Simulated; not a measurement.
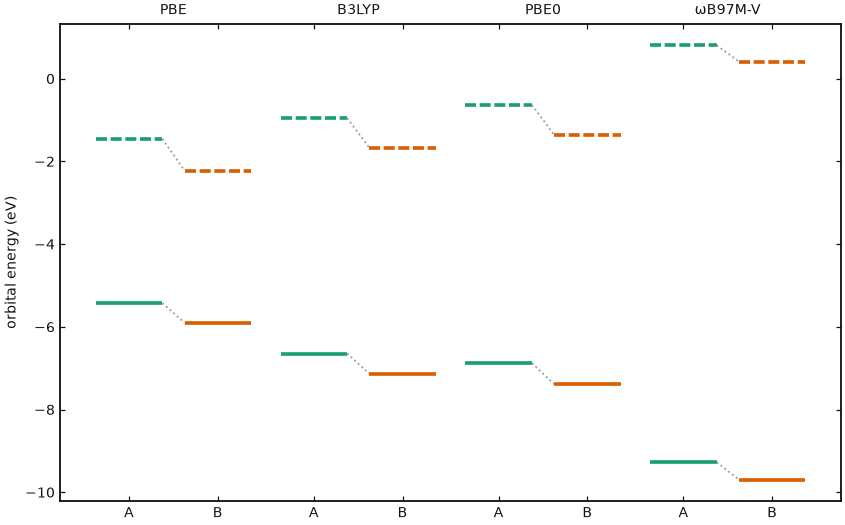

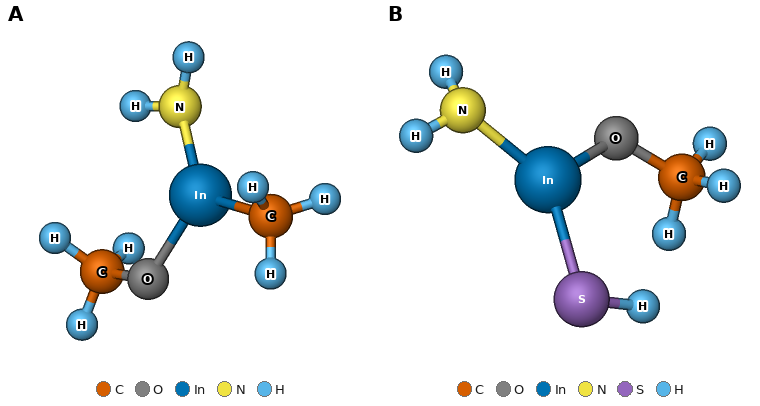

One change: A, C₂H₈InNO (SMILES C[O][In]([CH3])[NH2]), becomes B, CH₆InNOS (SMILES C[O][In]([NH2])[SH]). CH₃ on In is replaced by SH. HOMO (solid) and LUMO (dashed) computed in def2-TZVPP at PBE0-D4/def2-TZVP geometries, both minima by their frequencies, gas phase. Empty levels above zero depend strongly on the basis.

> What does the change do to HOMO and LUMO?

PBE: the HOMO falls by 0.48 eV, the LUMO falls by 0.77 eV, and the separation goes from 3.97 to 3.68 eV. B3LYP: the HOMO falls by 0.49 eV, the LUMO falls by 0.72 eV, and the separation goes from 5.69 to 5.47 eV. PBE0: the HOMO falls by 0.51 eV, the LUMO falls by 0.72 eV, and the separation goes from 6.24 to 6.03 eV. ωB97M-V: the HOMO falls by 0.42 eV, the LUMO falls by 0.39 eV, and the separation goes from 10.08 to 10.11 eV.

> Do the functionals agree on the effect?

They agree on the direction for both levels; the HOMO shift lies between −0.51 and −0.42 eV and the LUMO shift between −0.77 and −0.39 eV, while the separations themselves differ by up to 6.4 eV between functionals.

Caveats: core potentials past krypton; spin-orbit coupling is left out, and with In it can shift these values; one conformer of each flexible molecule.
